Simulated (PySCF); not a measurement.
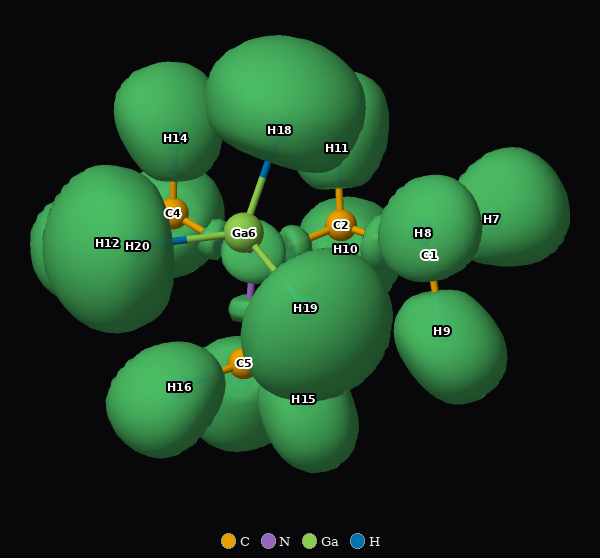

The picture shows: C$_{4}$H$_{14}$GaN (SMILES CC[N+](C)(C)[GaH3-]). Isosurface of the electron localisation function at 0.85 (green), seen from one side. Only the valence region is drawn (cores and ρ < 0.01 e/Å³ removed).

Geometry: GFN2-xTB.

All numbers below come from PySCF 2.14.0, PBE0/def2-SVPD, SCF density, gas phase.

Input file:

```
{"job": {"kind": "uv", "xc": "PBE0", "basis": "def2-SVPD", "nstates": 8, "ntriplets": 3}, "charge": 0, "multiplicity": 1}
C      2.052988    -0.358156     0.209909
C      0.722908    -1.018802    -0.112959
N     -0.418927    -0.106631     0.030513
C     -1.596744    -0.733429    -0.564918
C     -0.690038     0.195320     1.430992
Ga    -0.155943     1.699825    -0.970438
H      2.863272    -1.044155    -0.026203
H      2.167618     0.542000    -0.399422
H      2.132264    -0.088017     1.260525
H      0.567457    -1.907304     0.516638
H      0.744964    -1.337258    -1.160212
H     -2.467885    -0.097638    -0.402549
H     -1.784589    -1.722715    -0.134071
H     -1.444770    -0.829267    -1.642684
H      0.181022     0.670304     1.880495
H     -1.518928     0.905337     1.481392
H     -0.948854    -0.707484     1.994881
H      0.454673     1.216872    -2.291910
H      0.740509     2.535512    -0.049533
H     -1.606145     2.196365    -1.053482
```

Command:

```sh
OMP_NUM_THREADS=1 python probes_run.py task.json out
```

Question: Identify the bonds, lone pairs and shells in this picture.

Answer: The surface consists of one region between bonded C–C atoms (shared pairs), three regions between bonded C–N atoms (shared pairs), 14 regions around hydrogen nuclei and one lobe of the valence shell of N pointing towards Ga. Along the contacts the grid gives the following. C–N (1.46 Å): the ELF peaks at about 0.95 between the atoms (a shared electron pair). C–C (1.52 Å): the ELF peaks at about 0.95 between the atoms: localised, covalent bonding.

Cost: the TDDFT PBE0/def2-SVPD run behind this (20 atoms in its input) took 1.9 min of wall time on one thread of Arm Neoverse N1, with a peak memory of 1 GiB. The host was shared with other jobs.
